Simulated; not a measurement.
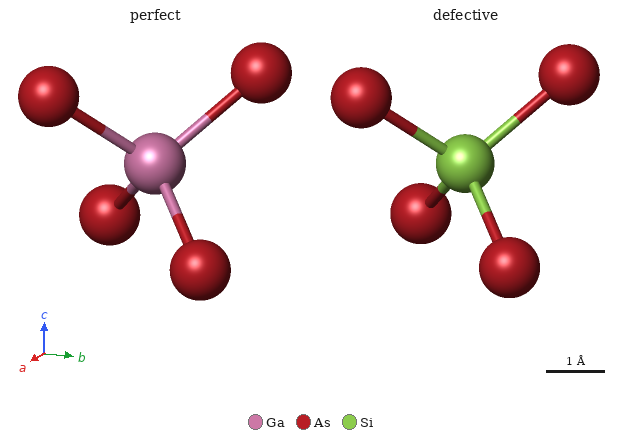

Left: perfect GaAs. Right: the same region with one point defect, after relaxing the atoms in a supercell of 64 sites. Style: ball-and-stick. Shown: the atoms within 3.8 Å of one point, slightly off an axis.

Theory: DFT, PBEsol, PAW, plane waves. (plane-wave cutoff 420 eV; k-point mesh 1 × 1 × 1; mesh shifted by (0.25, 0.25, 0.25); no spin polarisation) Fermi-Dirac smearing of 0.01 eV. A uniform background neutralises the charged cell. The axes drawn are those of the host's conventional cell.

**What kind of defect was made?**

A gallium atom is replaced by silicon.

The charge state of the cell is +1.

**What does the relaxation do around it?**

In the host the Ga atom has 4 As at 2.45 Å; the Si atom ends with 4 As at 2.40 Å. Of the host's atoms, an arsenic atom moves furthest from its site, by 0.06 Å.

Limits of the set-up: the cell is charged, on a uniform background, and energies carry no finite-size correction.

The PBEsol relaxation behind this (64 atoms in its input) needed 4 s of wall time on one NVIDIA GB200 GPU, with 8 threads of Arm Neoverse V2. The machine was shared with other jobs. The program was a development build.
